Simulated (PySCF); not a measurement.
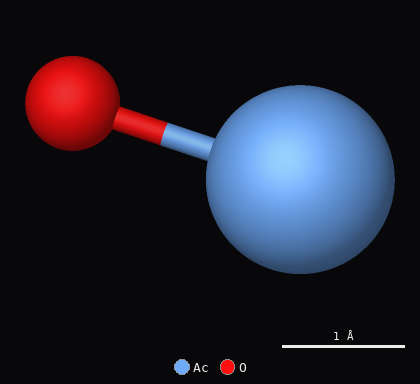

A diatomic species, drawn at its MP2/ANO-RCC-VDZP (UHF) bond length. The species is neutral and a spin doublet. Singly occupied orbitals: σ↑. Program: PySCF 2.14.0; spin-free X2C-1e, Gaussian nucleus.

Give the equilibrium distance, the harmonic wavenumber and the dissociation energy to ground-configuration atoms with HF/ANO-RCC-VDZP (UHF); MP2/ANO-RCC-VDZP (UHF); PBE/ANO-RCC-VDZP (UKS); SCS-MP2/ANO-RCC-VDZP (UHF).

The species is AcO.

| level | r_e (Å) | ω_e (cm⁻¹) | D_e (eV) |
| --- | --- | --- | --- |
| HF/ANO-RCC-VDZP (UHF) | 1.951 | 792 | 3.78 |
| MP2/ANO-RCC-VDZP (UHF) | 1.986 | 734 | 7.39 |
| PBE/ANO-RCC-VDZP (UKS) | 1.983 | 735 | 7.36 |
| SCS-MP2/ANO-RCC-VDZP (UHF) | 1.985 | 737 | 7.01 |
